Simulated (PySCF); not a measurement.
# Run report: LiF, single-point calculation

LiF, computed with RHF/3-21g (PySCF 2.14.0).

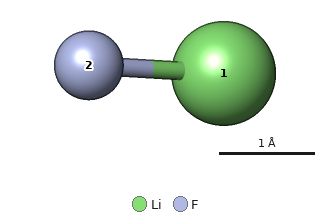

The structure as given in the input (ball-and-stick view, seen at a tilt; atoms are numbered from 1 in the order of the input). Sticks mark near contacts. Bond lengths as drawn: F–Li 1.68 Å.

## Input
```python
from pyscf import gto, scf

mol = gto.M(
    atom='Li 0 0 0; F 0 0 1.679',
    basis='3-21g',
    charge=0,
    spin=0,
    verbose=3,
)
mf = scf.RHF(mol)
mf.kernel()
mf.analyze()
print('orbital energies (hartree):', mf.mo_energy[..., max(0, mol.nelec[1]-3):mol.nelec[0]+3].round(4))
```

Run as:
```bash
OMP_NUM_THREADS=1 python input.py
```

## Output
```
converged SCF energy = -106.346556167874
**** MO energy ****
MO #1   energy= -25.9299708077316  occ= 2
MO #2   energy= -2.42675843124454  occ= 2
MO #3   energy= -1.31699182850853  occ= 2
MO #4   energy= -0.433409743231364 occ= 2
MO #5   energy= -0.414573978049732 occ= 2
MO #6   energy= -0.414573978049728 occ= 2
MO #7   energy= -0.00149323071207119 occ= 0
MO #8   energy= 0.061757518880003  occ= 0
MO #9   energy= 0.0617575188800091 occ= 0
MO #10  energy= 0.114835178487178  occ= 0
MO #11  energy= 0.190667480781376  occ= 0
MO #12  energy= 0.241075921428468  occ= 0
MO #13  energy= 0.241075921428478  occ= 0
MO #14  energy= 0.430603884811899  occ= 0
MO #15  energy= 2.44131330785081   occ= 0
MO #16  energy= 2.44131330785081   occ= 0
MO #17  energy= 2.51320265226088   occ= 0
MO #18  energy= 3.83281836726577   occ= 0
 ** Mulliken atomic charges  **
charge of    0Li =      0.76741
charge of    1F =     -0.76741
Dipole moment(X, Y, Z, Debye):  0.00000, -0.00000, -6.33669
orbital energies (hartree): [-0.4334 -0.4146 -0.4146 -0.0015  0.0618  0.0618]
```

## Results in brief

- outcome: converged
- SCF energy: −106.346556 hartree
- dipole moment: 6.34 D
- hardware: 1 CPU thread, shared host
- wall time: 0.86 s

Hardware used: one thread of Arm Neoverse V1. The machine was shared with other jobs.
